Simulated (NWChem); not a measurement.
# C4H6 (1,3-butadiene) at PBE/STO-3G

Aim: the vertical ionisation energy of C4H6 (1,3-butadiene) at PBE/STO-3G, from 2 runs. 

The calculation is run with NWChem 7.3.0.

## Step 1: Starting point

C4H6: 10 atoms, total charge 0, spin state singlet. SMILES: `C=CC=C`. Geometry: relaxed at PBE0-D4/def2-TZVP.

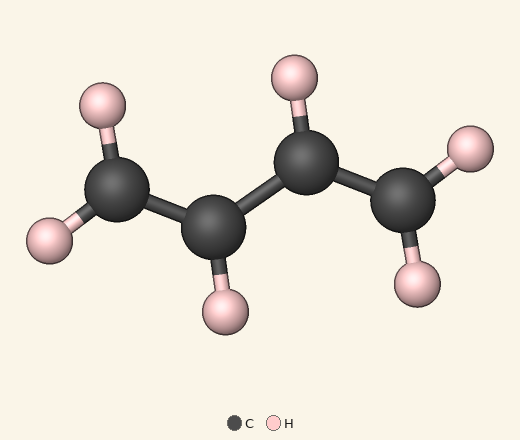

The structure, seen from a chosen angle (carbon dark grey, hydrogen pink).

## Step 2: A single-point energy at PBE/STO-3G

c4h6.nw reads:

```
start c4h6
title "C4H6 PBE"
memory stack 880 mb heap 220 mb global 1100 mb
charge 0

geometry units angstrom noautosym nocenter noautoz
  C     -1.238700     0.817200    -1.071400
  C     -0.552400     0.453400     0.010700
  C      0.569100    -0.463500    -0.010200
  C      1.255300    -0.827500     1.072000
  H     -0.984700     0.433100    -2.054200
  H     -2.072000     1.506400    -1.011400
  H     -0.830800     0.855200     0.982800
  H      0.847600    -0.865200    -0.982300
  H      1.001000    -0.443600     2.054900
  H      2.088600    -1.516600     1.012000
end

basis spherical bse
  * library STO-3G
end

dft
  xc xpbe96 cpbe96
  grid fine
  convergence energy 1e-08
  maxiter 100
  mulliken
  noprint "final vectors analysis"
end

task dft energy
```

Command:

```sh
nwchem c4h6.nw > c4h6.out
```

What it wrote, shortened:

```text
[...]
          Wavefunction type:  closed shell.
          No. of atoms     :    10
          No. of electrons :    30
[...]
          Charge           :     0
          Spin multiplicity:     1
[...]
          AO basis - number of functions:    26
[...]
              XC Information
              --------------
          PerdewBurkeErnzerhof Exchange Functional  1.000
            Perdew 1991 LDA Correlation Functional  1.000 local
           PerdewBurkeErnz. Correlation Functional  1.000 non-local
[...]
 d= 0,ls=0.0,diis     1   -153.8424853172 -2.58D+02  2.11D-02  1.77D-01     0.9
[...]
 d= 0,ls=0.0,diis     7   -153.8631021908  2.21D-10  5.82D-06  2.43D-08     4.1
         Total DFT energy =     -153.863102190815
      One electron energy =     -412.916727247634
           Coulomb energy =      178.623328109768
    Exchange-Corr. energy =      -23.710715624733
 Nuclear repulsion energy =      104.141012571784
[...]
      Total Density - Mulliken Population Analysis
     ---------------------------------------------
    Atom       Charge   Shell Charges
 -----------   ------   -------------------------------------------------------
    1 C    6     6.17   1.99  1.18  3.00
    2 C    6     6.09   1.99  1.15  2.95
    3 C    6     6.09   1.99  1.15  2.95
    4 C    6     6.17   1.99  1.18  3.00
    5 H    1     0.92   0.92
    6 H    1     0.91   0.91
    7 H    1     0.91   0.91
    8 H    1     0.91   0.91
    9 H    1     0.92   0.92
   10 H    1     0.91   0.91
[...]
```

Run time: 4.8 s. Hardware: 1 thread of Intel Xeon Platinum 8259CL at 2.50GHz (Skylake/Cascade Lake), shared host; peak memory 0.12 GiB.

## Step 3: The doublet cation, same level

c4h6.nw reads:

```
start c4h6
title "C4H6"
memory stack 880 mb heap 220 mb global 1100 mb
charge 1
geometry units angstrom noautosym nocenter noautoz
C    -1.238700    0.817200   -1.071400
C    -0.552400    0.453400    0.010700
C     0.569100   -0.463500   -0.010200
C     1.255300   -0.827500    1.072000
H    -0.984700    0.433100   -2.054200
H    -2.072000    1.506400   -1.011400
H    -0.830800    0.855200    0.982800
H     0.847600   -0.865200   -0.982300
H     1.001000   -0.443600    2.054900
H     2.088600   -1.516600    1.012000
end
basis spherical bse
* library STO-3G
end
dft
xc xpbe96 cpbe96
mult 2
grid fine
convergence energy 1e-08
maxiter 100
mulliken
noprint "final vectors analysis"
end
task dft energy
```

Command:

```sh
nwchem c4h6.nw > c4h6.out
```

What it wrote, shortened:

```text
[...]
          Wavefunction type:  spin polarized.
          No. of atoms     :    10
          No. of electrons :    29
[...]
          Charge           :     1
          Spin multiplicity:     2
[...]
          AO basis - number of functions:    26
[...]
              XC Information
              --------------
          PerdewBurkeErnzerhof Exchange Functional  1.000
            Perdew 1991 LDA Correlation Functional  1.000 local
           PerdewBurkeErnz. Correlation Functional  1.000 non-local
[...]
 d= 0,ls=0.0,diis     1   -153.5587661764 -2.58D+02  1.49D-02  5.87D-02     1.2
[...]
 d= 0,ls=0.0,diis    11   -153.5825814603 -4.22D-09  2.65D-06  1.78D-09     9.6
[...]
         Total DFT energy =     -153.582581460296
      One electron energy =     -404.232612499452
           Coulomb energy =      169.757287123120
    Exchange-Corr. energy =      -23.248268655748
 Nuclear repulsion energy =      104.141012571784
[...]
      Total Density - Mulliken Population Analysis
     ---------------------------------------------
    Atom       Charge   Shell Charges
 -----------   ------   -------------------------------------------------------
    1 C    6     6.03   1.99  1.24  2.80
    2 C    6     6.00   1.99  1.17  2.84
    3 C    6     6.00   1.99  1.17  2.84
    4 C    6     6.03   1.99  1.24  2.80
    5 H    1     0.82   0.82
    6 H    1     0.81   0.81
    7 H    1     0.83   0.83
    8 H    1     0.83   0.83
    9 H    1     0.82   0.82
   10 H    1     0.81   0.81
[...]
      <S2> =      0.7569 (Exact =     0.7500)
[...]
```

Wall time 10 s (1 thread of Intel Xeon Platinum 8259CL at 2.50GHz (Skylake/Cascade Lake), shared host); peak memory 0.12 GiB.

## Step 4: Summary of results

At PBE/STO-3G:

| quantity | value |
| --- | --- |
| singlet C4H6: total energy | -153.86310 Eh |
| singlet C4H6: dipole moment | 0.00 D |
| doublet cation: total energy | -153.58258 Eh |
| doublet cation: ⟨S²⟩ | 0.757 |
| vertical ionisation energy (to the doublet cation) | 7.633 eV |

What this shows: The vertical ionisation energy comes to 7.63 eV (176 kcal/mol). Mulliken charges (singlet C4H6) run from -0.17 on C1 to +0.09 on H6; they depend strongly on the basis.
